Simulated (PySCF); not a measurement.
Run report: C2F4, NMR shielding calculation

- system: C2F4 (tetrafluoroethene), SMILES FC(F)=C(F)F
- method: GIAO HF/pcSseg-1 NMR shielding, non-relativistic, IEF-PCM cyclohexane (PySCF 2.14.0)

The geometry comes from this level: GFN2-xTB. It belongs to a series of runs on one base structure; here: solvent cyclohexane; HF/pcSseg-1; level_shift 0.3. Figures and captions count atoms from 1; the log counts them from 0 in places.

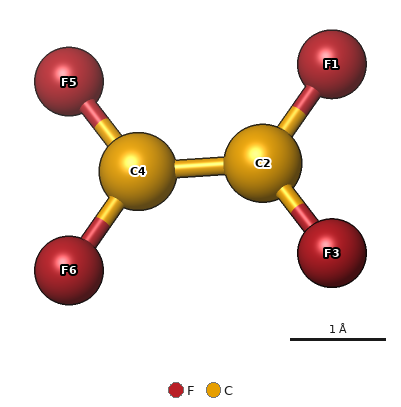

Figure 1. The input geometry (ball-and-stick view, seen at a tilt; atoms are numbered from 1 in the order of the input). Bond lengths as drawn: C–C 1.33 Å and C–F 1.32 Å.

## Input
```
{"job": {"kind": "nmr", "xc": "HF", "basis": "pcSseg-1", "solvent": "cyclohexane", "pop": true, "scf": {"level_shift": 0.3}}, "charge": 0, "multiplicity": 1}
F     -1.607444    -0.596729     0.465765
C     -0.629634    -0.024823    -0.212556
F     -1.048963     0.490827    -1.353331
C      0.630883     0.025660     0.205139
F      1.049524    -0.490588     1.346250
F      1.608758     0.597645    -0.472841
```

The first line tells a small driver script what to run in PySCF; the rest is the geometry in Å.

Run on 1 CPU thread, shared host.

Run as:
```bash
OMP_NUM_THREADS=1 python <driver script> task.json out
```

## The program's output
```
final grid: 68832 points
cycle   1  E = -473.1049199197  dE =  1.370e+00  |g| = 1.091e+00  |ddm| = 2.248e+00
cycle   2  E = -473.3266143800  dE = -2.217e-01  |g| = 4.145e-01  |ddm| = 6.994e-01
cycle   3  E = -473.3518785337  dE = -2.526e-02  |g| = 8.179e-02  |ddm| = 1.678e-01
cycle   4  E = -473.3539080319  dE = -2.029e-03  |g| = 2.872e-02  |ddm| = 6.513e-02
cycle   5  E = -473.3543141723  dE = -4.061e-04  |g| = 9.493e-03  |ddm| = 3.285e-02
cycle   6  E = -473.3543725405  dE = -5.837e-05  |g| = 2.896e-03  |ddm| = 1.341e-02
cycle   7  E = -473.3543787048  dE = -6.164e-06  |g| = 7.949e-04  |ddm| = 4.757e-03
cycle   8  E = -473.3543791842  dE = -4.794e-07  |g| = 2.274e-04  |ddm| = 1.459e-03
cycle   9  E = -473.3543792214  dE = -3.718e-08  |g| = 5.965e-05  |ddm| = 4.435e-04
cycle  10  E = -473.3543792238  dE = -2.438e-09  |g| = 1.570e-05  |ddm| = 1.129e-04
cycle  11  E = -473.3543792240  dE = -1.565e-10  |g| = 4.517e-06  |ddm| = 2.834e-05
level shift removed, Fock matrix diagonalised once more
converged SCF energy = -473.3543792240

GIAO shielding tensors (ppm)
atom      isotropic    diamagn.    paramagn.     s11        s22        s33       span
  0 F      355.997     470.716    -114.720    314.154    343.245    410.592     96.438
  1 C       43.560     245.331    -201.771      3.436     40.073     87.170     83.733
  2 F      356.004     470.700    -114.696    314.217    343.201    410.593     96.375
  3 C       43.554     245.333    -201.780      3.435     40.069     87.158     83.723
  4 F      356.023     470.720    -114.698    314.037    343.338    410.693     96.656
  5 F      356.055     470.699    -114.644    314.281    343.174    410.710     96.428
```

## Key numbers

- outcome: converged
- total energy: −473.354379 hartree
- HOMO: −11.01 eV
- LUMO: 4.94 eV
- dipole moment: 0.00 D
- isotropic shielding, F: 356.0 to 356.1 ppm
- isotropic shielding, C: 43.6 ppm
- wall time: 2.2 s
- peak memory: 0.52 GiB

## Notes

Settings chosen away from the usual ones: solvent cyclohexane; HF/pcSseg-1; level_shift 0.3.

Hardware used: one thread of Arm Neoverse V2. The machine was shared with other jobs.
